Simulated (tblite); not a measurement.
Geometry relaxation, with input and output: C$_{6}$H$_{10}$GaNO (part 4 of 4)

C$_{6}$H$_{10}$GaNO; GFN2-xTB geometry optimisation, gas phase (tblite 0.8.0). It belongs to a series of runs on one base structure; here: H on Ga replaced by OC2H5.

Geometry of the input (Å):
```
C  0.8775  -3.9408  -0.9364
C  0.4926  -2.7875  -0.9088
Ga -0.0926  -0.9443  -0.8360
N  1.3549  0.1763  -0.4809
C  2.2553  0.8557  -0.2354
C  3.3900  1.7276  0.0451
O  -1.3706  -0.7482  0.4861
C  -1.9552  0.5238  0.3933
C  -2.9974  0.6726  1.4877
H  1.1910  -4.9453  -0.9630
H  -0.7398  -0.5418  -2.2659
H  3.7933  2.1369  -0.8991
H  3.0605  2.5626  0.7124
H  4.1898  1.1433  0.5592
H  -2.4727  0.6470  -0.5927
H  -1.1995  1.3198  0.5283
H  -2.5213  0.5776  2.4864
H  -3.7895  -0.1073  1.3793
H  -3.4760  1.6812  1.4212
```

## Trajectory as extended XYZ, continued
```
19
Properties=species:S:1:pos:R:3:forces:R:3 step=87 energy=-709.07200
C     0.3220   -3.4813    0.0661    0.0000  -0.0230   0.0160
C     0.1363   -2.4269   -0.4915   -0.0090   0.0340  -0.0520
Ga   -0.2897   -0.7548   -1.4335    0.0100  -0.0170  -0.0110
N     1.6352    0.1164   -1.3327   -0.0260  -0.0240  -0.0090
C     2.3219    0.7659   -0.6842    0.0310   0.0160   0.0200
C     3.1973    1.5670    0.1037    0.0030   0.0070   0.0070
O    -1.1208    0.5104   -0.6005    0.0010  -0.0020   0.0090
C    -1.9493    1.0489    0.3874    0.0030  -0.0130  -0.0080
C    -2.4845   -0.0248    1.3268    0.0010  -0.0090  -0.0030
H     0.5024   -4.4058    0.5424    0.0010   0.0060   0.0150
H    -0.5279   -0.6955   -2.9355   -0.0090   0.0040  -0.0070
H     3.7818    2.2248   -0.5398   -0.0030  -0.0100   0.0030
H     2.6046    2.1670    0.7943   -0.0030   0.0100   0.0010
H     3.8656    0.9197    0.6714    0.0140   0.0060  -0.0010
H    -2.7918    1.5634   -0.0962    0.0210   0.0080  -0.0040
H    -1.3796    1.7931    0.9650   -0.0280   0.0100  -0.0100
H    -1.6559   -0.4991    1.8518   -0.0220  -0.0030  -0.0010
H    -2.9996   -0.7856    0.7411   -0.0010  -0.0040   0.0080
H    -3.1779    0.4065    2.0447    0.0150   0.0050   0.0280
19
Properties=species:S:1:pos:R:3:forces:R:3 step=89 energy=-709.07239
C     0.3199   -3.4825    0.0628   -0.0040   0.0520  -0.0030
C     0.1333   -2.4274   -0.4946    0.0060  -0.0480  -0.0130
Ga   -0.2902   -0.7560   -1.4362   -0.0030   0.0080  -0.0140
N     1.6332    0.1174   -1.3289   -0.0320  -0.0370  -0.0210
C     2.3222    0.7653   -0.6815    0.0370   0.0270   0.0240
C     3.1984    1.5677    0.1043    0.0070   0.0020   0.0110
O    -1.1169    0.5116   -0.5999    0.0040  -0.0240  -0.0030
C    -1.9484    1.0473    0.3861   -0.0060   0.0030   0.0080
C    -2.4845   -0.0250    1.3262    0.0030  -0.0110   0.0030
H     0.5041   -4.4026    0.5462   -0.0040  -0.0010   0.0050
H    -0.5316   -0.6977   -2.9383   -0.0030   0.0070  -0.0010
H     3.7825    2.2244   -0.5407   -0.0100  -0.0070   0.0030
H     2.6052    2.1677    0.7947    0.0030   0.0120  -0.0010
H     3.8684    0.9223    0.6722    0.0080   0.0030  -0.0020
H    -2.7906    1.5622   -0.0971    0.0120   0.0040  -0.0180
H    -1.3824    1.7921    0.9656   -0.0080   0.0220  -0.0040
H    -1.6577   -0.4999    1.8523    0.0030  -0.0080   0.0030
H    -2.9997   -0.7869    0.7427   -0.0170  -0.0050   0.0010
H    -3.1750    0.4093    2.0450    0.0010   0.0010   0.0210
19
Properties=species:S:1:pos:R:3:forces:R:3 step=92 energy=-709.07312
C     0.3193   -3.4814    0.0587   -0.0020   0.0620   0.0010
C     0.1385   -2.4287   -0.5054    0.0060  -0.0840   0.0050
Ga   -0.2871   -0.7573   -1.4412   -0.0160   0.0220  -0.0190
N     1.6323    0.1127   -1.3205    0.0480   0.0350   0.0220
C     2.3249    0.7652   -0.6800   -0.0320  -0.0350  -0.0230
C     3.2006    1.5697    0.1046   -0.0040  -0.0140  -0.0060
O    -1.1151    0.5022   -0.5958    0.0070  -0.0110  -0.0050
C    -1.9484    1.0434    0.3854   -0.0040   0.0110   0.0070
C    -2.4876   -0.0249    1.3285   -0.0020   0.0000   0.0280
H     0.5012   -4.3976    0.5504   -0.0050  -0.0030  -0.0030
H    -0.5345   -0.6910   -2.9420    0.0050   0.0060  -0.0010
H     3.7853    2.2256   -0.5403   -0.0130   0.0030  -0.0030
H     2.6045    2.1690    0.7932    0.0190   0.0100   0.0030
H     3.8716    0.9241    0.6710    0.0040   0.0080   0.0130
H    -2.7873    1.5585   -0.1021   -0.0170  -0.0080  -0.0290
H    -1.3858    1.7942    0.9610    0.0090  -0.0070   0.0080
H    -1.6631   -0.5028    1.8551    0.0240  -0.0100  -0.0050
H    -3.0079   -0.7870    0.7494   -0.0150   0.0180   0.0060
H    -3.1712    0.4151    2.0509   -0.0120  -0.0040   0.0000
19
Properties=species:S:1:pos:R:3:forces:R:3 step=94 energy=-709.07397
C     0.3114   -3.4750    0.0621    0.0120   0.0060   0.0370
C     0.1436   -2.4309   -0.5203   -0.0120  -0.0080  -0.0290
Ga   -0.2821   -0.7556   -1.4506   -0.0090  -0.0030   0.0030
N     1.6361    0.1147   -1.3240    0.0600   0.0530   0.0280
C     2.3278    0.7680   -0.6832   -0.0450  -0.0520  -0.0200
C     3.2019    1.5710    0.1048   -0.0030  -0.0080  -0.0110
O    -1.1155    0.4883   -0.5913   -0.0010   0.0270   0.0030
C    -1.9494    1.0373    0.3862    0.0000  -0.0010  -0.0170
C    -2.4890   -0.0290    1.3320    0.0090   0.0140   0.0190
H     0.4854   -4.3843    0.5691   -0.0030  -0.0120  -0.0080
H    -0.5289   -0.6776   -2.9495    0.0000   0.0060  -0.0180
H     3.7882    2.2275   -0.5375   -0.0100   0.0090  -0.0090
H     2.6050    2.1701    0.7931    0.0180   0.0050   0.0030
H     3.8722    0.9247    0.6710    0.0010   0.0030   0.0170
H    -2.7862    1.5516   -0.1065   -0.0160  -0.0180  -0.0160
H    -1.3867    1.7919    0.9579    0.0050  -0.0320   0.0050
H    -1.6608   -0.5106    1.8496    0.0070  -0.0220  -0.0110
H    -3.0206   -0.7863    0.7556    0.0080   0.0290   0.0230
H    -3.1623    0.4132    2.0623   -0.0210   0.0050   0.0010
19
Properties=species:S:1:pos:R:3:forces:R:3 step=97 energy=-709.07492
C     0.2992   -3.4642    0.0730    0.0020   0.0220   0.0160
C     0.1385   -2.4351   -0.5377   -0.0040   0.0050  -0.0180
Ga   -0.2791   -0.7542   -1.4643    0.0020  -0.0090   0.0200
N     1.6411    0.1262   -1.3356   -0.0090  -0.0180  -0.0110
C     2.3307    0.7718   -0.6862    0.0060   0.0050   0.0320
C     3.2037    1.5716    0.1060    0.0120   0.0150   0.0090
O    -1.1128    0.4781   -0.5891   -0.0020   0.0230  -0.0080
C    -1.9494    1.0279    0.3856    0.0030   0.0010  -0.0130
C    -2.4866   -0.0354    1.3360    0.0010   0.0110  -0.0150
H     0.4630   -4.3654    0.5969    0.0030  -0.0200  -0.0050
H    -0.5207   -0.6634   -2.9633   -0.0040   0.0050  -0.0180
H     3.7895    2.2299   -0.5350    0.0040   0.0050  -0.0150
H     2.6094    2.1727    0.7949   -0.0020  -0.0070  -0.0020
H     3.8741    0.9272    0.6745   -0.0060  -0.0050  -0.0010
H    -2.7865    1.5392   -0.1107   -0.0020  -0.0170   0.0070
H    -1.3874    1.7817    0.9582    0.0070  -0.0030  -0.0070
H    -1.6542   -0.5253    1.8393   -0.0140  -0.0180  -0.0010
H    -3.0333   -0.7841    0.7642    0.0090  -0.0070   0.0130
H    -3.1489    0.4100    2.0740   -0.0060   0.0120   0.0160
19
Properties=species:S:1:pos:R:3:forces:R:3 step=99 energy=-709.07530
C     0.3059   -3.4666    0.0696   -0.0080   0.0050   0.0060
C     0.1393   -2.4403   -0.5441    0.0000   0.0040  -0.0070
Ga   -0.2787   -0.7570   -1.4639   -0.0040   0.0100  -0.0090
N     1.6410    0.1234   -1.3290    0.0010  -0.0140  -0.0030
C     2.3320    0.7696   -0.6812   -0.0070   0.0000   0.0120
C     3.2059    1.5727    0.1065    0.0030   0.0060   0.0030
O    -1.1107    0.4756   -0.5871    0.0010  -0.0030  -0.0110
C    -1.9497    1.0267    0.3839    0.0010   0.0070   0.0080
C    -2.4900   -0.0307    1.3391   -0.0100  -0.0080  -0.0040
H     0.4692   -4.3710    0.5884    0.0080  -0.0120   0.0010
H    -0.5233   -0.6597   -2.9641    0.0050   0.0000   0.0060
H     3.7888    2.2297   -0.5388    0.0050   0.0020  -0.0060
H     2.6113    2.1744    0.7942    0.0020   0.0000   0.0040
H     3.8775    0.9300    0.6755   -0.0010   0.0010  -0.0010
H    -2.7859    1.5354   -0.1157   -0.0110  -0.0090   0.0050
H    -1.3896    1.7822    0.9553    0.0140   0.0130  -0.0020
H    -1.6619   -0.5246    1.8454    0.0010   0.0030   0.0030
H    -3.0386   -0.7809    0.7722   -0.0100  -0.0140  -0.0080
H    -3.1520    0.4204    2.0747    0.0080   0.0090   0.0060
19
Properties=species:S:1:pos:R:3:forces:R:3 step=102 energy=-709.07546
C     0.3117   -3.4698    0.0644   -0.0050  -0.0140   0.0040
C     0.1433   -2.4444   -0.5502   -0.0060   0.0130  -0.0030
Ga   -0.2778   -0.7578   -1.4632    0.0000  -0.0030  -0.0050
N     1.6432    0.1170   -1.3233    0.0120   0.0040   0.0090
C     2.3331    0.7664   -0.6773   -0.0110  -0.0080  -0.0070
C     3.2074    1.5735    0.1062   -0.0050  -0.0020  -0.0030
O    -1.1113    0.4714   -0.5842   -0.0020  -0.0020  -0.0010
C    -1.9513    1.0268    0.3839   -0.0030  -0.0030  -0.0020
C    -2.4954   -0.0264    1.3422    0.0040  -0.0050   0.0040
H     0.4770   -4.3768    0.5788    0.0070   0.0010  -0.0010
H    -0.5228   -0.6570   -2.9628    0.0050   0.0020   0.0010
H     3.7886    2.2293   -0.5422   -0.0030  -0.0030   0.0020
H     2.6121    2.1754    0.7932    0.0070   0.0050   0.0030
H     3.8803    0.9328    0.6759    0.0030   0.0030   0.0010
H    -2.7869    1.5326   -0.1197   -0.0080   0.0010   0.0080
H    -1.3907    1.7850    0.9522    0.0000  -0.0020  -0.0040
H    -1.6693   -0.5202    1.8516    0.0050   0.0010   0.0000
H    -3.0457   -0.7786    0.7786   -0.0030   0.0060  -0.0040
H    -3.1553    0.4301    2.0766    0.0020   0.0040  -0.0030
19
Properties=species:S:1:pos:R:3:forces:R:3 step=104 energy=-709.07551
C     0.3119   -3.4705    0.0634   -0.0020  -0.0060  -0.0030
C     0.1424   -2.4450   -0.5510   -0.0050   0.0070   0.0020
Ga   -0.2783   -0.7579   -1.4635    0.0030  -0.0050   0.0040
N     1.6444    0.1157   -1.3230   -0.0030  -0.0070   0.0030
C     2.3331    0.7651   -0.6762    0.0050   0.0060   0.0020
C     3.2075    1.5734    0.1063    0.0000   0.0000   0.0020
O    -1.1116    0.4710   -0.5837   -0.0040  -0.0030  -0.0030
C    -1.9518    1.0268    0.3841   -0.0010  -0.0030  -0.0070
C    -2.4964   -0.0258    1.3427    0.0070   0.0010   0.0010
H     0.4800   -4.3777    0.5765    0.0040   0.0010   0.0010
H    -0.5217   -0.6578   -2.9629    0.0030   0.0050  -0.0050
H     3.7880    2.2287   -0.5432   -0.0050  -0.0030   0.0000
H     2.6131    2.1760    0.7935    0.0030   0.0040   0.0000
H     3.8817    0.9346    0.6766    0.0000  -0.0010  -0.0020
H    -2.7880    1.5318   -0.1195   -0.0030   0.0050   0.0060
H    -1.3908    1.7851    0.9519   -0.0060  -0.0030  -0.0050
H    -1.6702   -0.5188    1.8527    0.0040  -0.0040   0.0010
H    -3.0474   -0.7780    0.7797    0.0010   0.0080   0.0010
H    -3.1557    0.4327    2.0762   -0.0010   0.0000   0.0010
```

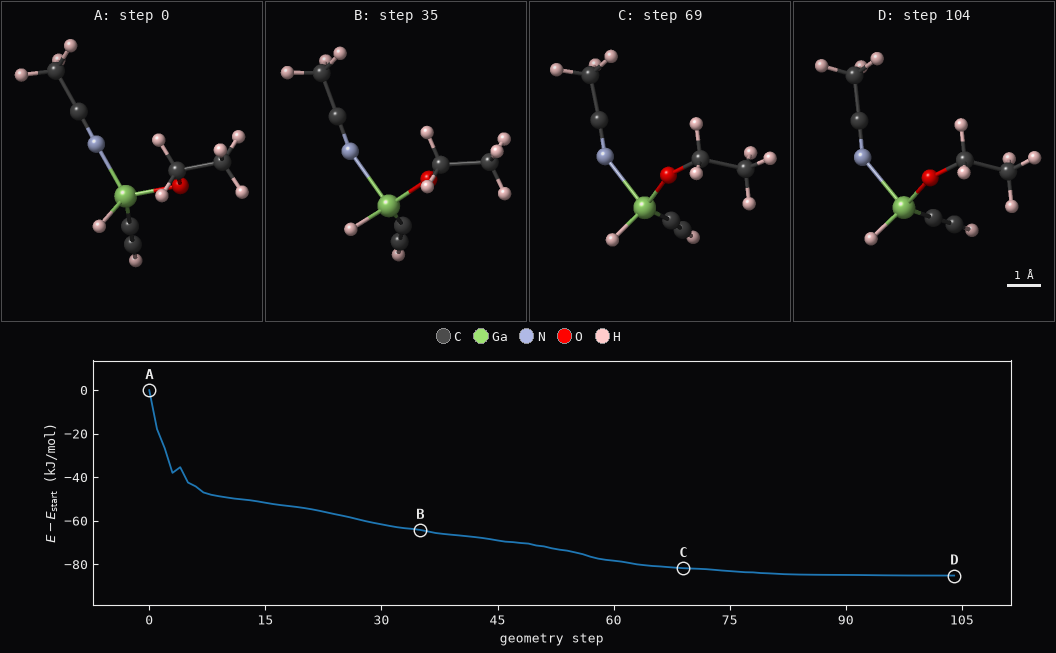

Fig. 1: Frames of the relaxation (ball-and-stick view, seen at a tilt) above the curves, on which the letters mark them (steps are counted from 0).

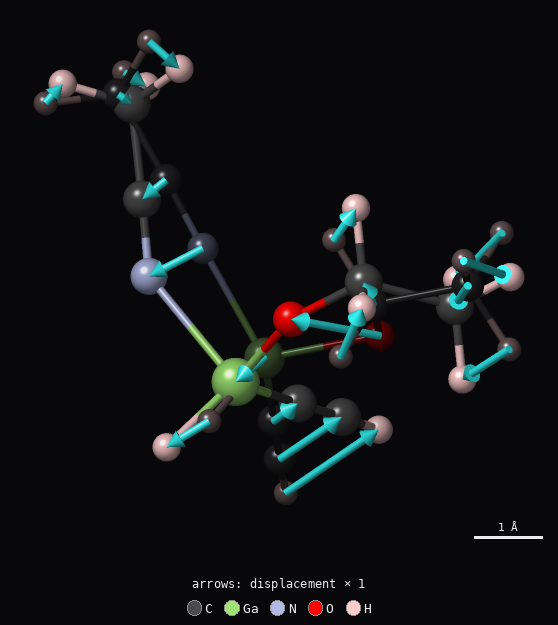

Fig. 2: Start (faint) and end (solid) with the displacements as teal arrows, at true length (ball-and-stick view, seen at a tilt). The two geometries are laid on each other by the best rigid fit. The energy falls by 85.1 kJ/mol in 104 geometry steps. Largest force component: 2.3 eV/Å at the start, 0.008 eV/Å at the end. H10 moves most after the best rigid fit: 1.74 Å. By element the largest moves are H 1.74 Å, O 1.64 Å, C 1.20 Å, N 0.89 Å, Ga 0.69 Å. Among the contacts that change: Ga3–N4 1.865 → 2.117 Å, Ga3–O7 1.849 → 1.726 Å, Ga3–H11 1.620 → 1.522 Å, C5–C6 1.458 → 1.425 Å. Among the angles that change: Ga3–O7–C8 109.7° → 158.0°, Ga3–N4–C5 178.5° → 144.8°, C2–Ga3–H11 108.9° → 123.3°. (Atoms are counted from 1 in the order of the input.)

## Results in brief

- outcome: converged
- total energy: −709.0755 eV
- wall time: 1.5 s
- peak memory: 0.18 GiB

Hardware used: one thread of Arm Neoverse N1. The host was shared with other jobs.
